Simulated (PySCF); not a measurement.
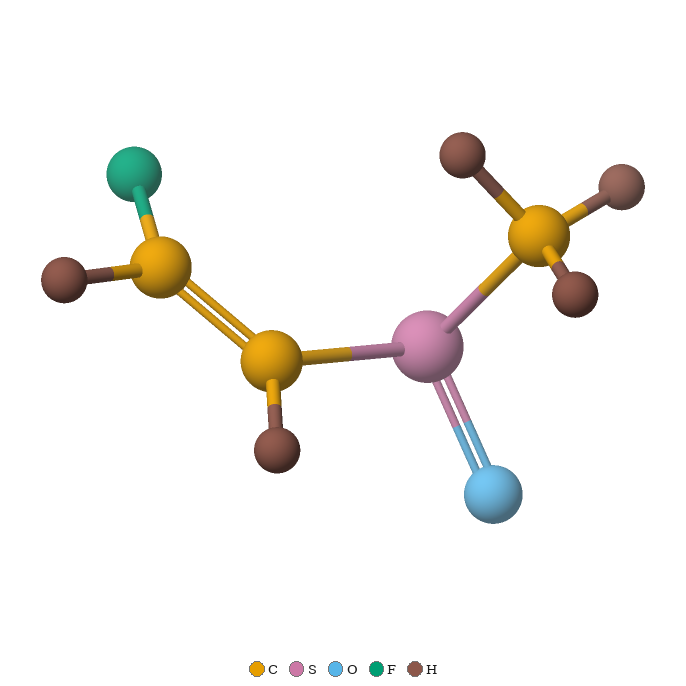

A ball-and-stick model of a molecule.

Geometry: a frame of a GFN2-xTB molecular-dynamics simulation, not a minimum.

What does the picture show?

Formula C3H5FOS. SMILES: `C[S@@](=O)/C=C\F`. It has no ring. Among its groups: alkene, sulfoxide, C–F bond. Coordination: 1 C tetrahedral; 1 S trigonal pyramidal; 2 C trigonal planar.

Time and hardware: the PBE0/pcSseg-1 NMR shielding run behind this (11 atoms in its input) took 27 s of wall time on one thread (processor not recorded).
